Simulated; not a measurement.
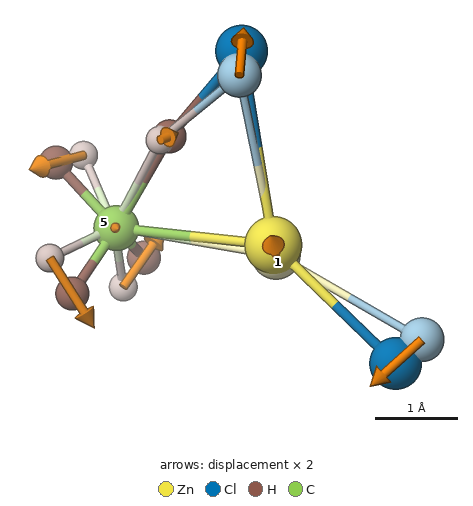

A constrained relaxation of CH₄Cl₂Zn. The starting structure is drawn faded, the final one solid; orange arrows show the displacements, 2 times their true length. The two geometries are superimposed by the best rigid fit.

Style: ball-and-stick. Shown at a tilt.

The reaction that was planned forms Zn1–C5, Cl2–H4 and breaks Zn1–Cl2, H4–C5 (atoms numbered from 1 in input order).

Theory: RKS PBE0-D4/def2-SVP. (held fixed: the distance between atoms 1 (Zn) and 5 (C), the distance between atoms 2 (Cl) and 4 (H), the distance between atoms 1 (Zn) and 2 (Cl), the distance between atoms 4 (H) and 5 (C), counting from 1; force threshold 0.04 eV/Å; at most 150 steps)

Question: Describe the change and its energy.

Answer: After 11 accepted moves (13 points after the start) the energy has fallen by 4.79 kcal/mol. The largest force component left free by the constraints goes from 0.59 to 0.022 eV/Å. The line search rejected the trial steps at points 5, 10 of the run, counted from 0. The forces were under the threshold at step 4 (counted from 0), but the run went on from there. The atom that moves furthest after the best rigid fit is an H atom (0.52 Å). By element the largest moves are H 0.52 Å, Cl 0.43 Å, Zn 0.24 Å, C 0.04 Å. Near-neighbour distances that change, for instance: Cl–Zn 2.137 → 2.111 Å, C–H 1.089 → 1.104 Å. Bond angles that change, for instance: Cl–Zn–C 159.6° → 140.4°, Cl–Zn–Cl 118.2° → 137.1°, Zn–C–H 111.8° → 97.7°. The run took 32 s on 8 threads of Intel Xeon @ 2.50GHz (shared host).
